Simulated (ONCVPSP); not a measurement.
# Phosphorus: generating and testing an ONCV potential

Aim: build the potential from the settings below, then test how well it stands in for the atom: other configurations, scattering, ghost states and the plane-wave cutoff that it needs.

Method: ONCVPSP 4.0.1, PBE, scalar-relativistic.

### Step 1. Starting point

Typed settings, in words:

```
element                 : phosphorus (P, Z = 15)
type                    : optimised norm-conserving Vanderbilt (ONCV)
frozen core             : [Ne]
valence charge          : 5
reference configuration : 3s2 3p3
partial waves           : 3s: rc 1.50 bohr, ncon 4, nbas 7, qcut 3.8 1/bohr, 2 projectors, debl 2.4 Ha; 3p: rc 1.35 bohr, ncon 4, nbas 8, qcut 7.4 1/bohr, 2 projectors, debl 2.1 Ha; d scattering state at 0.06 Ha: rc 1.30 bohr, ncon 3, nbas 6, qcut 8.7 1/bohr, 2 projectors, debl 3.1 Ha
local potential         : polynomial inside 1.05 bohr (lpopt 5, dvloc0 0 Ha)
core correction         : Teter function fitted to the true core (icmod 2), fcfact 0.55
```

The nodes and maxima of the atom's own shells, from an earlier all-electron run, set the scale for the radii.

All-electron outer shells of the reference configuration (PBE, scalar-relativistic, ld1.x):

| shell | level (eV) | outermost node (bohr) | outermost maximum (bohr) |
| --- | --- | --- | --- |
| 2s | -173.99 | 0.14 | 0.42 |
| 2p | -124.49 | – | 0.36 |
| 3s | -13.97 | 0.65 | 1.58 |
| 3p | -5.51 | 0.64 | 1.83 |

### Step 2. Generation

P.dat

```
# ATOM AND REFERENCE CONFIGURATION
# atsym  z   nc   nv     iexc    psfile
  P 15.00    3    2        4      upf
#
#   n    l    f
    1    0    2.00
    2    0    2.00
    2    1    6.00
    3    0    2.00
    3    1    3.00
#
# PSEUDOPOTENTIAL AND OPTIMIZATION
# lmax
    2
#
#   l,   rc,      ep,       ncon, nbas, qcut
    0    1.50    0.00    4    7    3.80
    1    1.35    0.00    4    8    7.40
    2    1.30    0.06    3    6    8.70
#
# LOCAL POTENTIAL
# lloc, lpopt,  rc(5),   dvloc0
    4    5    1.05    0.00
#
# VANDERBILT-KLEINMAN-BYLANDER PROJECTORs
# l, nproj, debl
    0    2    2.40
    1    2    2.10
    2    2    3.10
#
# MODEL CORE CHARGE
# icmod, fcfact, rcfact
    2    0.55    0.95
#
# LOG DERIVATIVE ANALYSIS
# epsh1, epsh2, depsh
   -2.00    5.00    0.02
#
# OUTPUT GRID
# rlmax, drl
    6.00    0.01
#
# TEST CONFIGURATIONS
# ncnf
    4
# nvcnf
#   n    l    f
    2
    3    0    2.00
    3    1    2.00
#
    2
    3    0    2.00
    3    1    1.00
#
    2
    3    0    2.00
    3    1    0.00
#
    2
    3    0    2.00
    3    1    2.50
#
```

Launch:

```sh
$ oncvpsp.x < P.dat > P.out
```

The output, P.out (without the consistency checks and plot data):

```text
ONCVPSP  (Optimized Norm-Conservinng Vanderbilt PSeudopotential)
scalar-relativistic version 4.0.1

#   n    l    f        energy (Ha)
    1    0    2.00    -7.6591891E+01
    2    0    2.00    -6.3940627E+00
    2    1    6.00    -4.5750485E+00
    3    0    2.00    -5.1336413E-01
    3    1    3.00    -2.0237180E-01

Reference configufation results
  iterations    26
  all-electron total energy (Ha)   -3.41902143D+02

Begin loop to  construct optimized pseudo wave functions
and semi-local pseudopoentials for all angular momenta

   Wellstate for l =  0  n =  5
     eigenvalue =   1.8866
     asymptotic potential =   2.3866
     half-point radius =  3.8266

Calculating optimized projector #   1

 for l=   0

    Fraction of norm inside rc  0.322490
    Optimizing pswf for qcut=   3.80 a_B^-1,  ecut=   7.24 Ha
    Residual kinetic energy error=  6.58D-03 Ha

    Energy error per electron        Cutoff
         Ha          eV             Ha
         0.01000     0.27211        6.57
         0.00100     0.02721       19.33
         0.00010     0.00272       45.76
         0.00001     0.00027       54.46

Calculating optimized projector #   2

 for l=   0

    Fraction of norm inside rc  0.095233
    Optimizing pswf for qcut=   3.80 a_B^-1,  ecut=   7.24 Ha
    Residual kinetic energy error=  1.72D-02 Ha

    Energy error per electron        Cutoff
         Ha          eV             Ha
         0.01000     0.27211        8.03
         0.00100     0.02721       24.06
         0.00010     0.00272       70.50
         0.00001     0.00027       82.84

   Wellstate for l =  1  n =  4
     eigenvalue =   1.8976
     asymptotic potential =   2.3976
     half-point radius =  2.5654

Calculating optimized projector #   1

 for l=   1

    Fraction of norm inside rc  0.134245
    Optimizing pswf for qcut=   7.39 a_B^-1,  ecut=  27.32 Ha
    Residual kinetic energy error=  1.26D-04 Ha

    Energy error per electron        Cutoff
         Ha          eV             Ha
         0.01000     0.27211        3.10
         0.00100     0.02721       17.95
         0.00010     0.00272       30.56
         0.00001     0.00027      107.49

Calculating optimized projector #   2

 for l=   1

    Fraction of norm inside rc  0.185410
    Optimizing pswf for qcut=   7.39 a_B^-1,  ecut=  27.32 Ha
    Residual kinetic energy error=  1.46D-02 Ha

    Energy error per electron        Cutoff
         Ha          eV             Ha
         0.01000     0.27211       29.78
         0.00100     0.02721      125.88
         0.00010     0.00272      152.13
         0.00001     0.00027      200.23

   Wellstate for l =  2  n =  3
     eigenvalue =   0.0600
     asymptotic potential =   0.5600
     half-point radius = 23.7421

   Wellstate for l =  2  n =  5
     eigenvalue =   3.1600
     asymptotic potential =   3.6600
     half-point radius =  3.2678

Calculating optimized projector #   1

 for l=   2

    Fraction of norm inside rc  0.003768
    Optimizing pswf for qcut=   8.69 a_B^-1,  ecut=  37.75 Ha
    Residual kinetic energy error=  3.56D-07 Ha

    Energy error per electron        Cutoff
         Ha          eV             Ha
         0.01000     0.27211        2.16
         0.00100     0.02721        9.54
         0.00010     0.00272       20.05
         0.00001     0.00027       28.49

Calculating optimized projector #   2

 for l=   2

    Fraction of norm inside rc  0.131227
    Optimizing pswf for qcut=   8.69 a_B^-1,  ecut=  37.75 Ha
    Residual kinetic energy error=  3.01D-04 Ha

    Energy error per electron        Cutoff
         Ha          eV             Ha
         0.01000     0.27211       25.38
         0.00100     0.02721       33.75
         0.00010     0.00272       46.09
         0.00001     0.00027       96.55

Construct Vanderbilt / Kleinmman-Bylander projectors

B matrix Hermiticity error, ll=   0
   1   2   -1.1768E-04

  Orthonormal projector coefficients  8.5188E+00  1.4158E+00

B matrix Hermiticity error, ll=   1
   1   2    1.0158E-04

  Orthonormal projector coefficients -1.5827E+01  2.3563E+00

B matrix Hermiticity error, ll=   2
   1   2   -1.4964E-05

  Orthonormal projector coefficients -3.3851E+00 -7.3513E-01

Model core correction analysis
  based on d2Exc/dn_idn_j

d2excae - all-electron derivatives

   -3.600912D-02   -2.855045D-02
   -2.855124D-02   -2.687748D-02

d2excps - pseudofunction derivatives with no core correction

   -3.833598D-02   -2.990710D-02
   -2.990919D-02   -2.757999D-02

rms 2nd derivative error    1.548573E-03

amplitude prefactor, scale prefactor
   18.5292    1.0885

d2excps - pseudofunction derivatives with core correction

   -3.732329D-02   -2.935237D-02
   -2.935369D-02   -2.730768D-02

rms 2nd derivative error    8.943025E-04

Pseudoatom total energy   -6.438963

Diagnostic tests using Vanderbilt-Kleinman-Bylander pseudopotentials
  1 or more projectors used as specified by nproj input data

   l    rcore       rmatch      e in        delta e   norm test  slope test

   0   1.5082044   1.5539967  -0.5133641  -0.0000030   1.0000293   0.9998859
   0   1.5082044   1.5539967   1.8866359   0.0000025   1.0002294   1.0002294

   1   1.3542428   1.3953606  -0.2023718   0.0000049   1.0000453   1.0000370
run_diag: lschvkbbe ERROR   2   2   1  60  1.89762820E+00  1.65786538E+00
   1   1.3542428   1.3953606   1.8976282  -0.2397628   0.0524373   0.0678797

   2   1.3064977   1.3461658   0.0600000  -0.0000614   1.0000464   1.0000464
   2   1.3064977   1.3461658   3.1600000   0.0000090   1.0002017   1.0002017

 Testing for bound ghosts
   n   l    E NL Schr. Eq   E Basis Diag.   E Cutoff

   1   0       -0.513367       -0.503848     81.94

       1                       -2.082820    163.50  WARNING - GHOST(-)
   2   1       -0.202367       -0.140827    163.50

 Testing for highly-localized positive-energy ghosts
       l    <radius>/rc     E Basis Diag.   E Cutoff

       0        0.573713        5.109648     81.94  WARNING - GHOST(+)

Test configuration 0

   n   l     f        eae           eps        diff
   1   0  2.0000  -76.59189075
   2   0  2.0000   -6.39406272
   2   1  6.0000   -4.57504848
   3   0  2.0000   -0.51336413   -0.51336716   -3.03D-06
   3   1  3.0000   -0.20237180   -0.20236692    4.88D-06

    Total energies and differences
      AE_ref= -3.41902143D+02  AE_tst= -3.41902143D+02  dif=  0.00D+00
      PS_ref= -6.43896283D+00  PS_tst= -6.43896283D+00  dif= -4.44D-15
      PSP excitation error=  4.44D-15

Test configuration 1

   n   l     f        eae           eps        diff
   1   0  2.0000  -76.99054902
   2   0  2.0000   -6.78485345
   2   1  6.0000   -4.96658816
   3   0  2.0000   -0.85579034   -0.85567940    1.11D-04
   3   1  2.0000   -0.52239719   -0.52229675    1.00D-04

    Total energies and differences
      AE_ref= -3.41902143D+02  AE_tst= -3.41544589D+02  dif=  3.58D-01
      PS_ref= -6.43896283D+00  PS_tst= -6.08141862D+00  dif=  3.58D-01
      PSP excitation error=  9.49D-06

Test configuration 2

   n   l     f        eae           eps        diff
   1   0  2.0000  -77.48150135
   2   0  2.0000   -7.25895834
   2   1  6.0000   -5.44219278
   3   0  2.0000   -1.24787342   -1.24707613    7.97D-04
   3   1  1.0000   -0.89209700   -0.89132822    7.69D-04

    Total energies and differences
      AE_ref= -3.41902143D+02  AE_tst= -3.40840950D+02  dif=  1.06D+00
      PS_ref= -6.43896283D+00  PS_tst= -5.37809722D+00  dif=  1.06D+00
      PSP excitation error=  3.28D-04

Test configuration 3

   n   l     f        eae           eps        diff
   1   0  2.0000  -78.05541584
   2   0  2.0000   -7.80532563
   2   1  6.0000   -5.99094681
   3   0  2.0000   -1.67625132   -1.67330982    2.94D-03

    Total energies and differences
      AE_ref= -3.41902143D+02  AE_tst= -3.39748055D+02  dif=  2.15D+00
      PS_ref= -6.43896283D+00  PS_tst= -4.28683567D+00  dif=  2.15D+00
      PSP excitation error=  1.96D-03

Test configuration 4

   n   l     f        eae           eps        diff
   1   0  2.0000  -76.77876559
   2   0  2.0000   -6.57800579
   2   1  6.0000   -4.75928111
   3   0  2.0000   -0.67726367   -0.67724531    1.84D-05
   3   1  2.5000   -0.35518017   -0.35516053    1.96D-05

    Total energies and differences
      AE_ref= -3.41902143D+02  AE_tst= -3.41763421D+02  dif=  1.39D-01
      PS_ref= -6.43896283D+00  PS_tst= -6.30023715D+00  dif=  1.39D-01
      PSP excitation error= -3.96D-06
```

Wall time 5.4 s (1 thread of Intel Xeon Platinum 8259CL at 2.50GHz, shared host).

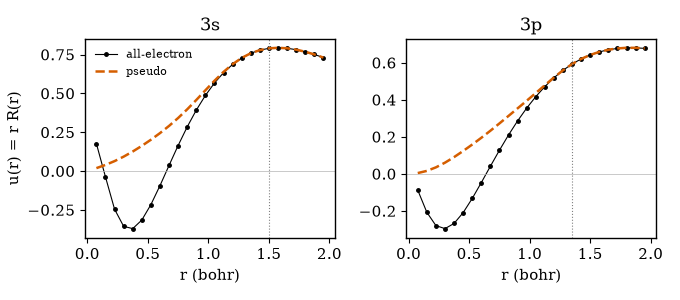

All-electron and pseudo partial waves (3s, 3p), with the matching radii dotted. The curves join 26 sampled radii.

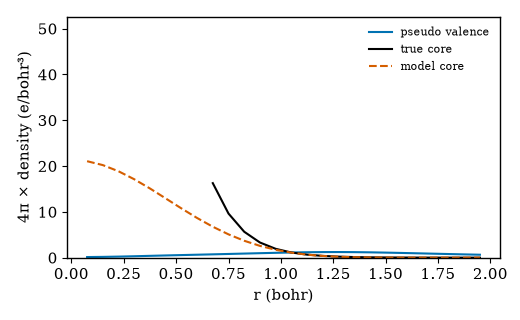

Valence density, true core and model core. The true core is left out near the nucleus, where the program caps it.

### Step 3. The configuration tests of the same run

The tests as a table, with energies relative to 3s2 3p3.

| valence configuration | charge | ΔE all-electron (eV) | error AE − PS (meV) |
| --- | --- | --- | --- |
| 3s2 3p2 | +1 | 9.730 | +0.3 |
| 3s2 3p1 | +2 | 28.877 | +8.9 |
| 3s2 3p0 | +3 | 58.616 | +53 |
| 3s2 3p2.5 | +0.5 | 3.775 | -0.1 |

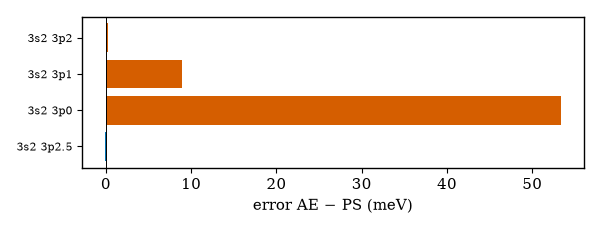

Error of the potential in each test configuration.

### Step 4. Does it scatter like the atom?

Taken from the files of the generation run. The phase is arctan(r·R′/R) of the radial function R, unwrapped, with energies in Ha. A pole is an energy at which the radial function vanishes at the test radius. The pseudo phase is shifted by a multiple of π to meet the all-electron one at the reference energy. Levels narrower than the energy grid can be missing from the poles. The last column is the largest difference on the grid between −0.5 and +0.5 Ha.

```tsv
channel	radius (bohr)	reference (Ha)	poles AE	poles PS	window around the reference with phases within 0.05 rad (Ha)	largest difference near zero (rad)
s	1.53	-0.51	2.71	2.70	below 4.3	0.000
p	1.37	-0.20	4.52	4.62	above -1.6	0.001
d	1.32	0.06	4.20	4.20	the whole range	0.000
```

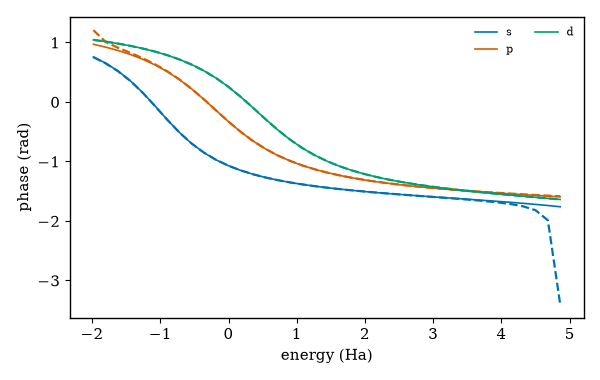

All-electron (solid) and pseudo (dashed) phases against energy.

### Step 5. Plane-wave cutoff and ghosts

From the same output: the cutoffs (Ha) at which the residual kinetic energy of the hardest occupied pseudo-wave falls to 1 and 0.1 mHa per electron are 19 Ha and 46 Ha.

The program's own ghost test: GHOST(-) flagged for p at -56.7 eV; GHOST(+) flagged for s at 139.0 eV.

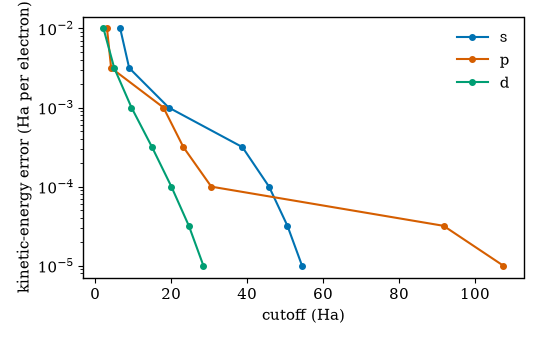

Convergence profile of the first projector's wave in each channel.

### Step 6. Summary of results

| quantity | value |
| --- | --- |
| cutoffs for 1 and 0.1 mHa per electron, occupied waves | 19 Ha and 46 Ha |
| bound ghosts | p at -56.68 eV |
| GHOST(+) flags | s at 139 eV |
| largest test error (AE − PS) | +53 meV, for 3s2 3p0 |
| largest phase difference near zero energy, channels read | 0.001 rad |
| rms error of d²Exc/dn², without and with the model core | 1.55 and 0.89 mHa |

What this shows: It has a bound ghost (p), a state that the atom doesn't have, and that rules the file out. By total energies transferability is fair: the largest error is 53 meV on 58.6 eV, for 3s2 3p0. That test lies far up in energy; among those under 40 eV, nearer to bonding, the largest error is 8.9 meV. The potential is of middling hardness: the looser tolerance needs 19 Ha. Near zero energy the phases of the channels with partial waves agree within 0.001 rad. The program also flags highly localised states, GHOST(+) (s).
